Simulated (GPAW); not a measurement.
# Which band structure is which?

NaH and RbH in single layers of one structure, both from an LDA calculation by GPAW. They differ in one element alone, Na and Rb, which stand in one column of the periodic table. Each panel has its zero at its own valence-band top.

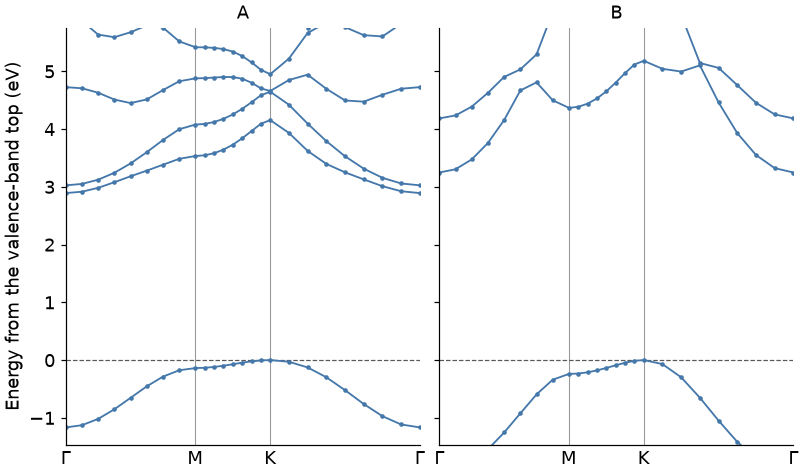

**Which panel shows which compound? The gap falls down the column in these runs.**

A is RbH and B is NaH.

| compound | a (Å) | gap on the path (eV) | kind | valence top | conduction bottom |
| --- | --- | --- | --- | --- | --- |
| NaH | 3.65 | 3.25 | indirect | K | Γ |
| RbH | 4.61 | 2.89 | indirect | K | Γ |

Both gaps are indirect on this path.

Measured cost of this study's runs, whether or not they are used above (GPAW, LDA, 2 atoms, cutoff 600 eV), on shared hosts:

| run | formula | k-mesh | hardware | wall time |
| --- | --- | --- | --- | --- |
| SCF | NaH | 9×9×1 | 4 MPI ranks of Arm Neoverse V1 | 5 s |
| bands | NaH | – | 4 MPI ranks of Arm Neoverse V1 | 6.7 s |
| SCF | RbH | 9×9×1 | 4 MPI ranks of Arm Neoverse V2 | 6.4 s |
| bands | RbH | – | 4 MPI ranks of Arm Neoverse V2 | 11 s |

Each time is that of one step. Some steps read the files of earlier runs, which need not all be listed here.
